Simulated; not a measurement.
# Ca: candidate structures

Which of 2 starting structures gives the lowest energy for Ca? Each is relaxed alike.

Program: an electronic-structure code. Level of theory: DFT r2SCAN, scalar-relativistic, plane waves, PAW. These are calculated values, not measurements.

## Step 1: The starting structure

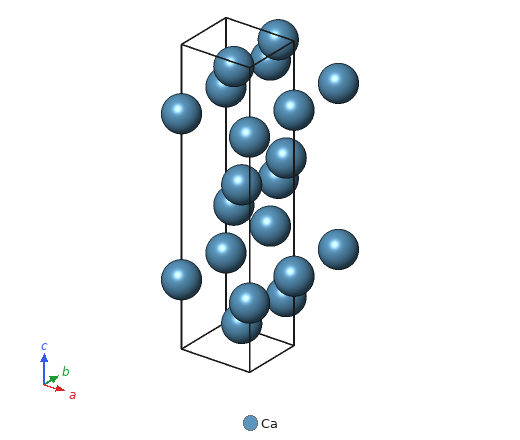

The starting structure, seen slightly off an axis (calcium blue). 1×2×1 cells are drawn. The cell drawn here is the conventional one.

As a file:

```
CELL_PARAMETERS angstrom
2.41648 1.39516 4.48107
-2.41648 1.39516 4.48107
0.00000 -2.79031 4.48107
ATOMIC_POSITIONS crystal
Ca 0.22754 0.22754 0.22754
Ca 0.77246 0.77246 0.77246
```

This is candidate A: grey arsenic (A7) type (R-3m, No. 166).

## Step 2: Quick check of gap, pressure and forces (candidate A)

The input, input.yaml:

```yaml
crystal:
  lattice:
    - [2.4164811538, 1.3951560447, 4.4810745805]
    - [-2.4164811538, 1.3951560447, 4.4810745805]
    - [0.0, -2.7903120893, 4.4810745805]
  atoms:
    - { symbol: Ca, position: [0.22754, 0.22754, 0.22754] }
    - { symbol: Ca, position: [0.77246, 0.77246, 0.77246] }
basis:
  ecutwfc: 500
kpoints:
  mp_grid: { grid: [6, 6, 6] }
hamiltonian:
  xc: r2scan
scf:
  occupations: { method: gaussian, width: 0.1 }
  lower_state_search: "off"
output:
  forces: true
  stress: true
  eigenvalues: true
```

The log of the run, cut to the lines that bear on the results:

```text
[...]
SCF converged after 7 iterations
Free energy (F): -3642.112074 eV
[...]
E sigma→0 (E₀):  -3642.107618 eV
Entropy (-TS):   -0.008911 eV (-4.456 meV/atom)
Fermi energy:    4.431907 eV
[...]
--- Forces (eV/Å), atoms counted from 1 ---
  atom   1  Ca     0.00000000     0.00000000     1.50116208
  atom   2  Ca    -0.00000000    -0.00000000    -1.50116208
[...]
--- Stress (GPa, compression-positive) ---
        0.347596      -0.000000       0.000000
        0.000000       0.347596      -0.000000
        0.000000      -0.000000      -0.657176
  P = ⅓ Tr σ = 0.0127 GPa (0.127 kbar)
--- Band table (eV; the first three rows and the last of 32) ---
  k-point 0: bands = ["-39.8082", "-39.7336", "-19.9829", "-19.9829", "-19.9525", "-19.8086", "-19.7802", "-19.7802", "0.4412", "4.9620", "5.3041", "5.3041", "5.5314", "5.5314"]
[...]
```

It took 3.8 s on 1 thread of an x86-64 CPU, shared host; peak memory 0.67 GiB.

From the probe: pressure 0.0 GPa, largest force 1.50 eV/Å, gap on this mesh none (metal). Stress or forces are large, so a loose relaxation on a coarse mesh comes first.

[end of part 1 of 4]
